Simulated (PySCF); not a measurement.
# C₃H₇ClOSi: what the fields show

```xyz
13

Cl    3.0699    0.5954    0.7350
Si    1.2581   -0.2569    0.8462
C    -0.2240    0.9265    0.6714
C    -1.1382    0.1061   -0.2401
C    -0.2366   -0.6723   -1.2018
O     0.9304   -1.0842   -0.5216
H     1.2093   -1.1669    1.9811
H    -0.7291    1.1922    1.5958
H     0.0665    1.8565    0.1799
H    -1.8475    0.7224   -0.7917
H    -1.6986   -0.6085    0.3647
H     0.0659   -0.0438   -2.0461
H    -0.7304   -1.5660   -1.5904
```

Geometry: GFN2-xTB.

The calculation used PBE0/pcSseg-1, SCF density, gas phase, non-relativistic in PySCF 2.14.0.

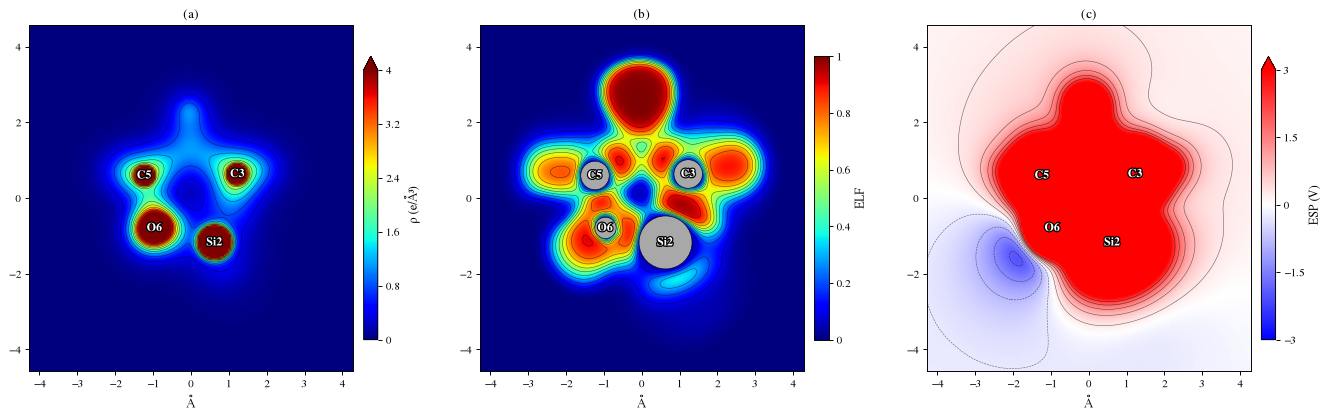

Figure 1. (a) total electron density; (b) electron localisation function; (c) molecular electrostatic potential on the plane of atoms C3, Si2 and O6. Grey discs cover the atomic cores in the ELF map.

### Describe what can be read from this map.

- The section cuts through Si, C and O sites.
- C–O (1.41 Å): ρ at the midpoint is about 2 e/Å³, with its minimum of 1.7 e/Å³ about 0.5 Å from C; the ELF peaks at about 0.90 between the atoms (a polar covalent bond).
- Si–O (1.63 Å): ρ is about 1.2 e/Å³ halfway; the ELF peaks at about 0.85 between the atoms: a shared but strongly polarised pair.
- C–Si (1.90 Å): the density is about 0.93 e/Å³ at the midpoint; the ELF peaks at about 0.95 between the atoms, as expected for localised, covalent bonding.
- The ELF also peaks beside O6, away from the bonds: lone-pair regions.
- In this plane, outside the dense part of the molecule, the potential is most negative (−2.0 V) near O6.

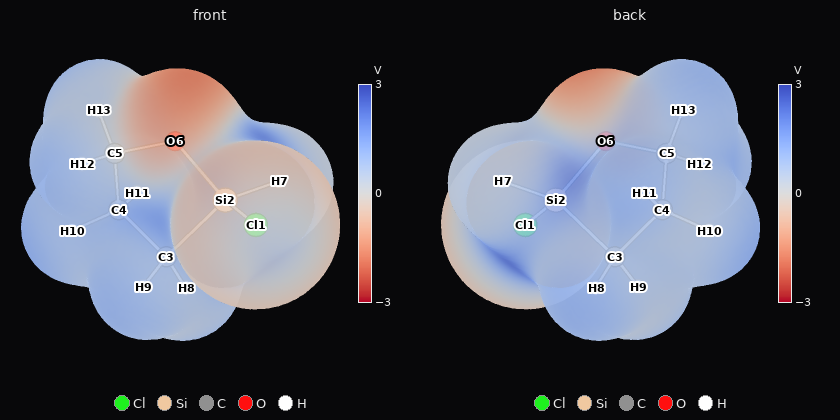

Figure 2. The molecular electrostatic potential painted on the density surface at 0.004 e/bohr³, seen from the front and from behind; the colour scale runs from red (negative) to blue (positive).

### Where is the surface potential most negative and most positive?

The most negative region (about −1.7 V, or −39 kcal/mol for a unit charge) lies over O6, the most positive (about +2.1 V, or +48 kcal/mol for a unit charge) over Si2. Cl1 shows a σ-hole: about +0.2 V at the tip opposite its bond, against about −0.4 V, or −9 kcal/mol for a unit charge on its flanks. O6 is a likely acceptor of a hydrogen bond.

### How polar is the molecule by this calculation?

Its dipole moment is 2.63 D.

Timing: the PBE0/pcSseg-1 NMR shielding run behind this (13 atoms in its input) needed 38 s (wall time) on one thread of Arm Neoverse N1, with a peak memory of 0.71 GiB. The host was shared with other jobs, which can slow a run.
